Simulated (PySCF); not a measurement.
# AgH₆S₆ (-3): ligand-field states

What do calculations give for the ligand-field states of AgH₆S₆ (-3)?

Computed with PySCF 2.14.0 and routines of our own; the level stands in each step. Atoms count from 0.

## Step 1: The starting structure

13 atoms, charge -3, states of the metal's open shell are computed; geometry from: model geometry, bond lengths from ionic radii.

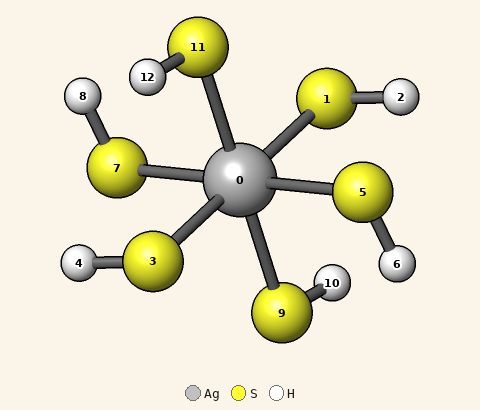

The starting geometry (silver light grey, sulfur yellow, hydrogen white); sticks join atoms by distance alone.

## Step 2: Ligand-field states: state-averaged CASSCF in water

The job: settings as JSON, then the geometry in Å.

```
{"job": {"kind": "lf", "basis": {"metal": "x2c-TZVPall", "ligand": "x2c-SVPall"}, "nevpt": true, "solvent": "water"}, "charge": -3, "metal": "Ag", "open_shell": "d8"}
Ag     0.000000     0.000000     0.000000
S      0.000000     0.000000     2.490000
H      1.320000     0.000000     2.740000
S      0.000000     0.000000    -2.490000
H     -1.320000     0.000000    -2.740000
S      2.490000     0.000000     0.000000
H      2.740000     1.320000     0.000000
S     -2.490000     0.000000     0.000000
H     -2.740000    -1.320000     0.000000
S      0.000000     2.490000     0.000000
H      0.000000     2.740000     1.320000
S     -0.000000    -2.490000     0.000000
H     -0.000000    -2.740000    -1.320000
```

Method: state-averaged CASSCF of the metal d shell, SC-NEVPT2 on the averaged canonical orbitals, state-interaction spin-orbit coupling.

Run with:

```bash
> OMP_NUM_THREADS=1 python lf_run.py task.json out
```

This one command runs all jobs of the session in turn.

Standard output:

```text
basis functions 201, electrons 152, active (8e, 5o)
stage 1: DIIS on the effective Fock matrix, level shift 0.30
cycle   1  E = -7700.7803524722  dE = -7.701e+03  max|g| = 2.875e+00
cycle   2  E = -7705.1895069960  dE = -4.409e+00  max|g| = 1.719e+00
cycle   3  E = -7706.7650624031  dE = -1.576e+00  max|g| = 1.200e+00
cycle   4  E = -7707.0519865761  dE = -2.869e-01  max|g| = 2.080e-01
cycle   5  E = -7707.0924382277  dE = -4.045e-02  max|g| = 6.425e-02
cycle   6  E = -7707.1398427983  dE = -4.740e-02  max|g| = 6.356e-02
cycle   7  E = -7707.1964716487  dE = -5.663e-02  max|g| = 7.219e-02
cycle   8  E = -7707.2393379679  dE = -4.287e-02  max|g| = 6.887e-02
cycle   9  E = -7707.2825935505  dE = -4.326e-02  max|g| = 4.954e-02
cycle  10  E = -7707.2982491823  dE = -1.566e-02  max|g| = 3.721e-02
cycle  11  E = -7707.3089141127  dE = -1.066e-02  max|g| = 4.228e-02
cycle  12  E = -7707.3108462148  dE = -1.932e-03  max|g| = 6.134e-02
cycle  13  E = -7707.3142710779  dE = -3.425e-03  max|g| = 7.058e-02
cycle  14  E = -7707.3170279539  dE = -2.757e-03  max|g| = 8.125e-02
cycle  15  E = -7707.3185298012  dE = -1.502e-03  max|g| = 9.187e-02
stage 2: quasi-Newton rotations from the point of smallest gradient
cycle  17  E = -7707.3044903836  dE = -6.241e-03  max|g| = 5.332e-02
cycle  18  E = -7707.3226989632  dE = -1.821e-02  max|g| = 4.371e-02
cycle  19  E = -7707.3429632323  dE = -2.026e-02  max|g| = 7.801e-02
cycle  21  E = -7707.3491180880  dE = -6.155e-03  max|g| = 1.307e-01
cycle  22  E = -7707.3661635938  dE = -1.705e-02  max|g| = 1.779e-02
cycle  23  E = -7707.3708808797  dE = -4.717e-03  max|g| = 2.674e-02
cycle  24  E = -7707.3731529983  dE = -2.272e-03  max|g| = 2.526e-02
cycle  25  E = -7707.3743292156  dE = -1.176e-03  max|g| = 1.072e-02
cycle  26  E = -7707.3745385565  dE = -2.093e-04  max|g| = 5.172e-03
cycle  27  E = -7707.3745732355  dE = -3.468e-05  max|g| = 2.895e-03
cycle  28  E = -7707.3745802829  dE = -7.047e-06  max|g| = 1.643e-03
cycle  29  E = -7707.3745823526  dE = -2.070e-06  max|g| = 9.248e-04
cycle  30  E = -7707.3745829821  dE = -6.296e-07  max|g| = 6.440e-04
cycle  31  E = -7707.3745832552  dE = -2.731e-07  max|g| = 4.618e-04
cycle  32  E = -7707.3745833649  dE = -1.097e-07  max|g| = 1.979e-04
cycle  33  E = -7707.3745834009  dE = -3.599e-08  max|g| = 1.218e-04
cycle  34  E = -7707.3745834116  dE = -1.069e-08  max|g| = 3.496e-05
cycle  35  E = -7707.3745834146  dE = -2.954e-09  max|g| = 1.059e-05
cycle  36  E = -7707.3745834151  dE = -5.284e-10  max|g| = 7.000e-06
converged average energy = -7707.3745834151

 mult deg   label        CASSCF/cm-1   NEVPT2/cm-1
   3   1   3Ag                 0.0           0.0
   1   2   1Eg              7425.3        3280.1
   1   1   1Ag             14712.3        7431.8
   1   1   1Ag             18740.3       20130.3
   3   1   3Ag             17728.5       20173.9
   3   2   3Eg             17747.6       20268.0
   1   2   1Eg             18776.1       20457.9
   3   1   3Ag             26668.5       22550.7
   3   2   3Eg             26704.4       22580.6
   1   1   1Ag             29684.5       24136.7
   1   2   1Eg             29793.8       24149.0
   3   1   3Ag             40041.7       37838.8
   3   2   3Eg             40215.0       38001.4
   1   2   1Eg             40563.7       38064.9
   1   1   1Ag             40771.6       38197.2
   1   2   1Eg             60964.4       40071.7
   1   1   1Ag             61794.5       40661.2

spin-orbit levels / cm-1
      0.00  x1  3Ag 1.00
      0.01  x2  3Ag 1.00
   3276.56  x2  1Eg 1.00
   7425.17  x1  1Ag 1.00
  20081.46  x1  1Ag 0.79 3Eg 0.15 3Ag 0.06
  20133.80  x2  3Ag 0.81 3Eg 0.16
  20138.40  x1  3Ag 0.74 3Eg 0.22 1Ag 0.04
  20214.49  x2  3Eg 0.99
  20272.31  x2  3Eg 0.74 1Eg 0.15 3Ag 0.10
  20371.68  x1  3Eg 0.86 1Ag 0.07 3Ag 0.06
  20402.80  x1  3Eg 0.77 3Ag 0.14 1Ag 0.10
  20508.33  x2  1Eg 0.81 3Eg 0.10 3Ag 0.09
  22519.07  x1  3Ag 0.71 3Eg 0.28
  22532.03  x2  3Ag 0.61 3Eg 0.38
  22565.86  x2  3Eg 0.99
  22641.87  x1  3Eg 0.99
  22648.68  x2  3Eg 0.62 3Ag 0.37
  22709.61  x1  3Eg 0.71 3Ag 0.28
  24162.55  x1  1Ag 0.99
  24175.02  x2  1Eg 0.99
  37677.75  x1  3Ag 0.55 3Eg 0.43
  37798.22  x2  3Ag 0.78 3Eg 0.18 1Eg 0.03
  37935.76  x1  3Eg 1.00
  37939.42  x2  1Eg 0.51 3Eg 0.49
  37982.81  x1  3Eg 0.41 1Ag 0.30 3Ag 0.29
  38107.63  x2  3Eg 0.82 3Ag 0.17
  38308.96  x2  3Eg 0.50 1Eg 0.46 3Ag 0.04
  38344.09  x1  1Ag 0.70 3Ag 0.15 3Eg 0.15
  40124.36  x2  1Eg 0.99
  40746.31  x1  1Ag 0.98
```

It took 42 s on 1 thread of Intel Xeon Platinum 8375C at 2.90GHz, shared host; peak memory 0.61 GiB.

Warnings kept with the result: an active orbital is not mainly the metal shell.

An active orbital is only 21 % metal, under the run's own bar for a metal shell, so levels, ζ, ground spin and magnetism of this run may not be those of the metal's shell and are not read here.

## Step 3: Ligand-field states: state-averaged CASSCF (axial bond length × 0.9) in water

The job: settings as JSON, then the geometry in Å.

```
{"job": {"kind": "lf", "basis": {"metal": "x2c-TZVPall", "ligand": "x2c-SVPall"}, "nevpt": true, "solvent": "water", "reuse": true}, "charge": -3, "metal": "Ag", "open_shell": "d8"}
Ag     0.000000     0.000000     0.000000
S      0.000000     0.000000     2.241000
H      1.320000     0.000000     2.491000
S      0.000000     0.000000    -2.241000
H     -1.320000     0.000000    -2.491000
S      2.490000     0.000000     0.000000
H      2.740000     1.320000     0.000000
S     -2.490000     0.000000     0.000000
H     -2.740000    -1.320000     0.000000
S      0.000000     2.490000     0.000000
H      0.000000     2.740000     1.320000
S     -0.000000    -2.490000     0.000000
H     -0.000000    -2.740000    -1.320000
```

Method: state-averaged CASSCF of the metal d shell, SC-NEVPT2 on the averaged canonical orbitals, state-interaction spin-orbit coupling.

Standard output:

```text
basis functions 201, electrons 152, active (8e, 5o)
start from the orbitals of the previous structure
stage 1: DIIS on the effective Fock matrix, level shift 0.30
cycle   1  E = -7703.7531418509  dE = -7.704e+03  max|g| = 9.985e+00
cycle   2  E = -7706.6879635763  dE = -2.935e+00  max|g| = 3.905e-01
cycle   3  E = -7706.9503645943  dE = -2.624e-01  max|g| = 1.216e-01
cycle   4  E = -7706.9736290207  dE = -2.326e-02  max|g| = 1.150e-01
cycle   5  E = -7707.0842788858  dE = -1.106e-01  max|g| = 1.075e-01
cycle   6  E = -7707.1894789961  dE = -1.052e-01  max|g| = 5.771e-02
cycle   7  E = -7707.2213530451  dE = -3.187e-02  max|g| = 3.149e-02
cycle   8  E = -7707.2366374447  dE = -1.528e-02  max|g| = 2.537e-02
cycle   9  E = -7707.2514355390  dE = -1.480e-02  max|g| = 2.746e-02
cycle  10  E = -7707.2618431812  dE = -1.041e-02  max|g| = 2.628e-02
cycle  11  E = -7707.2688618438  dE = -7.019e-03  max|g| = 2.473e-02
cycle  12  E = -7707.2738406608  dE = -4.979e-03  max|g| = 2.315e-02
cycle  13  E = -7707.2785090003  dE = -4.668e-03  max|g| = 2.054e-02
cycle  14  E = -7707.2835925297  dE = -5.084e-03  max|g| = 2.033e-02
cycle  15  E = -7707.2885462021  dE = -4.954e-03  max|g| = 2.041e-02
stage 2: quasi-Newton rotations from the point of smallest gradient
cycle  17  E = -7707.2876604986  dE = -4.068e-03  max|g| = 2.495e-02
cycle  18  E = -7707.2990677695  dE = -1.141e-02  max|g| = 2.778e-02
cycle  19  E = -7707.3048941567  dE = -5.826e-03  max|g| = 3.438e-02
cycle  21  E = -7707.3056343087  dE = -7.402e-04  max|g| = 6.298e-02
cycle  22  E = -7707.3099807257  dE = -4.346e-03  max|g| = 5.308e-03
cycle  23  E = -7707.3111309348  dE = -1.150e-03  max|g| = 6.704e-03
cycle  24  E = -7707.3115859112  dE = -4.550e-04  max|g| = 7.856e-03
cycle  25  E = -7707.3116921078  dE = -1.062e-04  max|g| = 1.613e-03
cycle  26  E = -7707.3117137928  dE = -2.168e-05  max|g| = 6.601e-04
cycle  27  E = -7707.3117192358  dE = -5.443e-06  max|g| = 6.621e-04
cycle  28  E = -7707.3117207899  dE = -1.554e-06  max|g| = 1.787e-04
cycle  29  E = -7707.3117210416  dE = -2.517e-07  max|g| = 7.516e-05
cycle  30  E = -7707.3117211280  dE = -8.642e-08  max|g| = 6.211e-05
cycle  31  E = -7707.3117211508  dE = -2.274e-08  max|g| = 3.365e-05
cycle  32  E = -7707.3117211559  dE = -5.154e-09  max|g| = 7.670e-06
converged average energy = -7707.3117211559

 mult deg   label        CASSCF/cm-1   NEVPT2/cm-1
   1   1   1Ag                 0.0           0.0
   3   1   3Ag             -1032.6        2371.4
   1   1   1Ag              7486.3        6597.0
   1   1   1Ag             18867.5       15016.0
   3   1   3Ag             20675.8       21758.4
   3   1   3Ag             16804.4       22823.8
   1   1   1Ag             18087.6       23227.8
   3   1   3Ag             16498.4       23485.4
   1   1   1Ag             17193.0       23659.6
   1   1   1Ag             24343.0       24390.6
   1   1   1Ag             23347.2       24830.8
   3   1   3Ag             22712.3       25426.3
   3   1   3Ag             31534.6       30658.5
   3   1   3Ag             32378.3       30819.6
   1   1   1Ag             34617.4       32154.5
   1   1   1Ag             35348.3       32216.7
   3   1   3Ag             42565.7       43567.3
   3   1   3Ag             42432.2       43589.4
   1   1   1Ag             42995.4       43668.1
   1   1   1Ag             43130.5       43851.1
   1   1   1Ag             56939.4       44942.4
   3   1   3Ag             46943.5       45280.2
   1   1   1Ag             47270.7       45344.4
   1   1   1Ag             70932.4       47965.9
   1   1   1Ag             67821.3       48161.7

spin-orbit levels / cm-1
      0.00  x1  1Ag 1.00
   2370.53  x1  3Ag 1.00
   2370.64  x1  3Ag 1.00
   2371.81  x1  3Ag 1.00
   6592.83  x1  1Ag 1.00
  15005.33  x1  1Ag 1.00
  21754.49  x1  3Ag 0.98
  21758.33  x1  3Ag 0.98
  21764.05  x1  3Ag 0.99
  22819.10  x1  3Ag 0.98
  22856.41  x1  3Ag 0.97
  22861.56  x1  3Ag 0.97
  23243.39  x1  1Ag 0.93 3Ag 0.06
  23493.50  x1  3Ag 0.97
  23502.86  x1  3Ag 0.99
  23512.46  x1  3Ag 0.94 1Ag 0.06
  23675.03  x1  1Ag 0.99
  24421.97  x1  1Ag 0.98
  24857.07  x1  1Ag 0.99
  25443.59  x1  3Ag 1.00
  25444.26  x1  3Ag 1.00
  25453.36  x1  3Ag 0.99
  30648.60  x1  3Ag 0.88 3Ag 0.12
  30649.59  x1  3Ag 0.88 3Ag 0.11
  30670.00  x1  3Ag 1.00
  30831.32  x1  3Ag 1.00
  30857.91  x1  3Ag 0.88 3Ag 0.12
  30859.97  x1  3Ag 0.88 3Ag 0.11
  32171.41  x1  1Ag 1.00
  32232.06  x1  1Ag 1.00
```

Run time: 31 s. Hardware: 1 thread of Intel Xeon Platinum 8375C at 2.90GHz, shared host; peak memory 0.61 GiB.

Warnings kept with the result: an active orbital is not mainly the metal shell.

An active orbital is only 17 % metal, under the run's own bar for a metal shell, so levels, ζ, ground spin and magnetism of this run may not be those of the metal's shell and are not read here.

## Step 4: Ligand-field states: state-averaged CASSCF (axial bond length × 0.95) in water

Settings changed since step 3:

```diff
@@ -2,6 +2,6 @@
 Ag     0.000000     0.000000     0.000000
-S      0.000000     0.000000     2.241000
-H      1.320000     0.000000     2.491000
-S      0.000000     0.000000    -2.241000
-H     -1.320000     0.000000    -2.491000
+S      0.000000     0.000000     2.365500
+H      1.320000     0.000000     2.615500
+S      0.000000     0.000000    -2.365500
+H     -1.320000     0.000000    -2.615500
 S      2.490000     0.000000     0.000000
```

Level: state-averaged CASSCF of the metal d shell, SC-NEVPT2 on the averaged canonical orbitals, state-interaction spin-orbit coupling.

Standard output:

```text
basis functions 201, electrons 152, active (8e, 5o)
start from the orbitals of the previous structure
stage 1: DIIS on the effective Fock matrix, level shift 0.30
cycle   1  E = -7705.9461913911  dE = -7.706e+03  max|g| = 5.176e+00
cycle   2  E = -7706.8430064693  dE = -8.968e-01  max|g| = 2.263e-01
cycle   3  E = -7707.0032446628  dE = -1.602e-01  max|g| = 1.058e-01
cycle   4  E = -7707.0965667429  dE = -9.332e-02  max|g| = 4.565e-02
cycle   5  E = -7707.1922105238  dE = -9.564e-02  max|g| = 6.287e-02
cycle   6  E = -7707.2542106703  dE = -6.200e-02  max|g| = 6.102e-02
cycle   7  E = -7707.2874328962  dE = -3.322e-02  max|g| = 3.877e-02
cycle   8  E = -7707.3126213386  dE = -2.519e-02  max|g| = 3.567e-02
cycle   9  E = -7707.3261679809  dE = -1.355e-02  max|g| = 2.669e-02
cycle  10  E = -7707.3350743816  dE = -8.906e-03  max|g| = 2.303e-02
...
cycle  29  E = -7707.3502309054  dE = -1.290e-07  max|g| = 1.225e-04
cycle  30  E = -7707.3502309814  dE = -7.603e-08  max|g| = 9.460e-05
cycle  31  E = -7707.3502310253  dE = -4.385e-08  max|g| = 7.332e-05
cycle  32  E = -7707.3502310504  dE = -2.507e-08  max|g| = 5.690e-05
cycle  33  E = -7707.3502310651  dE = -1.477e-08  max|g| = 4.383e-05
cycle  34  E = -7707.3502310738  dE = -8.697e-09  max|g| = 3.365e-05
cycle  35  E = -7707.3502310788  dE = -5.005e-09  max|g| = 2.579e-05
cycle  36  E = -7707.3502310818  dE = -2.938e-09  max|g| = 1.965e-05
cycle  37  E = -7707.3502310835  dE = -1.706e-09  max|g| = 1.501e-05
cycle  38  E = -7707.3502310845  dE = -9.759e-10  max|g| = 1.147e-05
cycle  39  E = -7707.3502310850  dE = -5.666e-10  max|g| = 8.786e-06
converged average energy = -7707.3502310850

 mult deg   label        CASSCF/cm-1   NEVPT2/cm-1
   3   1   3Ag                 0.0           0.0
   1   1   1Ag              5177.4        1179.2
   1   1   1Ag              7949.3        3759.5
   1   1   1Ag             16376.9        9344.5
   3   1   3Ag             18064.8       20576.6
   3   1   3Ag             18028.2       20618.3
   1   1   1Ag             19235.5       20692.2
   1   1   1Ag             18886.1       20910.3
   3   1   3Ag             24843.3       21008.6
   3   1   3Ag             20724.5       21904.5
   1   1   1Ag             22056.0       22254.9
   1   1   1Ag             27765.8       22620.7
   3   1   3Ag             29443.0       25136.6
   3   1   3Ag             29921.5       25310.8
   1   1   1Ag             32579.9       26759.7
   1   1   1Ag             32944.6       26806.4
   3   1   3Ag             42171.5       39653.1
   3   1   3Ag             42321.2       39675.2
   1   1   1Ag             42728.3       39847.7
   1   1   1Ag             42865.1       39882.1
   3   1   3Ag             44156.2       40398.4
   1   1   1Ag             44578.0       40534.2
   1   1   1Ag             59671.4       41721.8
   1   1   1Ag             64980.6       42849.6
   1   1   1Ag             66385.6       42858.5

spin-orbit levels / cm-1
      0.00  x1  3Ag 1.00
      0.04  x1  3Ag 1.00
      0.08  x1  3Ag 1.00
   1177.25  x1  1Ag 1.00
   3754.99  x1  1Ag 1.00
   9335.91  x1  1Ag 1.00
  20465.09  x1  3Ag 0.54 3Ag 0.35 3Ag 0.10
  20503.30  x1  3Ag 0.62 1Ag 0.16 3Ag 0.10
  20510.60  x1  3Ag 0.60 3Ag 0.38
  20536.34  x1  3Ag 0.55 3Ag 0.16 1Ag 0.11
  20688.78  x1  3Ag 0.59 3Ag 0.37 1Ag 0.04
  20692.04  x1  3Ag 0.59 3Ag 0.40
  20749.51  x1  1Ag 0.60 3Ag 0.29 3Ag 0.10
  20890.69  x1  1Ag 0.65 3Ag 0.17 3Ag 0.11
  21082.20  x1  3Ag 0.90 3Ag 0.06
  21089.11  x1  3Ag 0.89 1Ag 0.06 3Ag 0.04
  21138.16  x1  3Ag 0.72 1Ag 0.25
  21920.76  x1  3Ag 0.99
  21922.34  x1  3Ag 0.99
  21923.61  x1  3Ag 0.99
  22268.07  x1  1Ag 0.99
  22653.21  x1  1Ag 0.99
  25130.24  x1  3Ag 0.87 3Ag 0.12
  25132.00  x1  3Ag 0.88 3Ag 0.12
  25154.93  x1  3Ag 0.99
  25327.66  x1  3Ag 0.99
  25359.08  x1  3Ag 0.87 3Ag 0.12
  25361.91  x1  3Ag 0.88 3Ag 0.12
  26782.35  x1  1Ag 1.00
  26827.59  x1  1Ag 1.00
```

It took 42 s on 1 thread of Intel Xeon Platinum 8375C at 2.90GHz, shared host; peak memory 0.61 GiB.

Warnings kept with the result: an active orbital is not mainly the metal shell.

An active orbital is only 18 % metal, under the run's own bar for a metal shell, so levels, ζ, ground spin and magnetism of this run may not be those of the metal's shell and are not read here.

## Step 5: Ligand-field states: state-averaged CASSCF (axial bond length × 1.05) in water

Settings changed since step 4:

```diff
@@ -2,6 +2,6 @@
 Ag     0.000000     0.000000     0.000000
-S      0.000000     0.000000     2.365500
-H      1.320000     0.000000     2.615500
-S      0.000000     0.000000    -2.365500
-H     -1.320000     0.000000    -2.615500
+S      0.000000     0.000000     2.614500
+H      1.320000     0.000000     2.864500
+S      0.000000     0.000000    -2.614500
+H     -1.320000     0.000000    -2.864500
 S      2.490000     0.000000     0.000000
```

Level: state-averaged CASSCF of the metal d shell, SC-NEVPT2 on the averaged canonical orbitals, state-interaction spin-orbit coupling.

Standard output:

```text
basis functions 201, electrons 152, active (8e, 5o)
start from the orbitals of the previous structure
stage 1: DIIS on the effective Fock matrix, level shift 0.30
cycle   1  E = -7705.0926832957  dE = -7.705e+03  max|g| = 4.329e+00
cycle   2  E = -7706.8448519469  dE = -1.752e+00  max|g| = 3.549e-01
cycle   3  E = -7707.0600806525  dE = -2.152e-01  max|g| = 1.009e-01
cycle   4  E = -7707.0837689220  dE = -2.369e-02  max|g| = 5.383e-02
cycle   5  E = -7707.1926123381  dE = -1.088e-01  max|g| = 5.755e-02
cycle   6  E = -7707.2552122421  dE = -6.260e-02  max|g| = 6.451e-02
cycle   7  E = -7707.3067471779  dE = -5.153e-02  max|g| = 5.866e-02
cycle   8  E = -7707.3331717336  dE = -2.642e-02  max|g| = 3.736e-02
cycle   9  E = -7707.3516873401  dE = -1.852e-02  max|g| = 4.259e-02
cycle  10  E = -7707.3664482865  dE = -1.476e-02  max|g| = 2.678e-02
...
cycle  30  E = -7707.3901337043  dE = -1.116e-07  max|g| = 1.046e-04
cycle  31  E = -7707.3901337693  dE = -6.499e-08  max|g| = 8.443e-05
cycle  32  E = -7707.3901338094  dE = -4.007e-08  max|g| = 7.754e-05
cycle  33  E = -7707.3901338343  dE = -2.495e-08  max|g| = 6.381e-05
cycle  34  E = -7707.3901338496  dE = -1.529e-08  max|g| = 5.100e-05
cycle  35  E = -7707.3901338596  dE = -9.984e-09  max|g| = 3.512e-05
cycle  36  E = -7707.3901338654  dE = -5.814e-09  max|g| = 2.508e-05
cycle  37  E = -7707.3901338690  dE = -3.613e-09  max|g| = 1.864e-05
cycle  38  E = -7707.3901338710  dE = -1.976e-09  max|g| = 1.433e-05
cycle  39  E = -7707.3901338722  dE = -1.192e-09  max|g| = 1.102e-05
cycle  40  E = -7707.3901338729  dE = -7.112e-10  max|g| = 8.458e-06
converged average energy = -7707.3901338729

 mult deg   label        CASSCF/cm-1   NEVPT2/cm-1
   3   1   3Ag                 0.0           0.0
   1   1   1Ag              6416.5        1659.8
   1   1   1Ag              6952.5        2792.5
   1   1   1Ag             16203.2       10175.9
   1   1   1Ag             15140.0       18300.1
   3   1   3Ag             14434.3       18419.6
   1   1   1Ag             18037.5       18552.5
   3   1   3Ag             16669.3       18934.0
   1   1   1Ag             17818.4       19357.7
   3   1   3Ag             16843.9       19552.2
   3   1   3Ag             24059.9       20577.5
   3   1   3Ag             24670.0       20998.8
   1   1   1Ag             27072.5       22075.4
   1   1   1Ag             27492.5       22192.6
   3   1   3Ag             28195.6       23870.6
   1   1   1Ag             31327.2       25239.7
   3   1   3Ag             36312.4       35601.6
   1   1   1Ag             36800.1       35756.1
   3   1   3Ag             37661.0       36223.3
   3   1   3Ag             37501.2       36235.4
   1   1   1Ag             37859.8       36312.5
   1   1   1Ag             38043.1       36318.5
   1   1   1Ag             56921.8       37785.1
   1   1   1Ag             57796.1       37890.2
   1   1   1Ag             62732.2       38770.2

spin-orbit levels / cm-1
      0.00  x1  3Ag 1.00
      0.42  x1  3Ag 1.00
      0.51  x1  3Ag 1.00
   1658.08  x1  1Ag 1.00
   2790.63  x1  1Ag 1.00
  10167.86  x1  1Ag 1.00
  18289.88  x1  1Ag 0.97
  18386.04  x1  3Ag 0.80 1Ag 0.19
  18412.85  x1  3Ag 0.97
  18413.09  x1  3Ag 0.97
  18574.75  x1  1Ag 0.76 3Ag 0.19 3Ag 0.04
  18948.26  x1  3Ag 0.98
  18955.08  x1  3Ag 0.97
  18971.12  x1  3Ag 0.91 1Ag 0.03
  19357.41  x1  1Ag 0.93 3Ag 0.04
  19558.16  x1  3Ag 0.99
  19563.58  x1  3Ag 0.99
  19568.10  x1  3Ag 0.95 1Ag 0.03
  20604.42  x1  3Ag 0.99
  20605.65  x1  3Ag 0.99
  20608.10  x1  3Ag 0.99
  21021.00  x1  3Ag 0.99
  21026.38  x1  3Ag 0.99
  21042.11  x1  3Ag 0.98
  22096.57  x1  1Ag 1.00
  22212.35  x1  1Ag 0.99
  23887.27  x1  3Ag 1.00
  23888.55  x1  3Ag 1.00
  23889.87  x1  3Ag 1.00
  25253.67  x1  1Ag 1.00
```

It took 38 s on 1 thread of Intel Xeon Platinum 8375C at 2.90GHz, shared host; peak memory 0.61 GiB.

Warnings kept with the result: an active orbital is not mainly the metal shell.

An active orbital is only 16 % metal, under the run's own bar for a metal shell, so levels, ζ, ground spin and magnetism of this run may not be those of the metal's shell and are not read here.

[end of part 1 of 2]
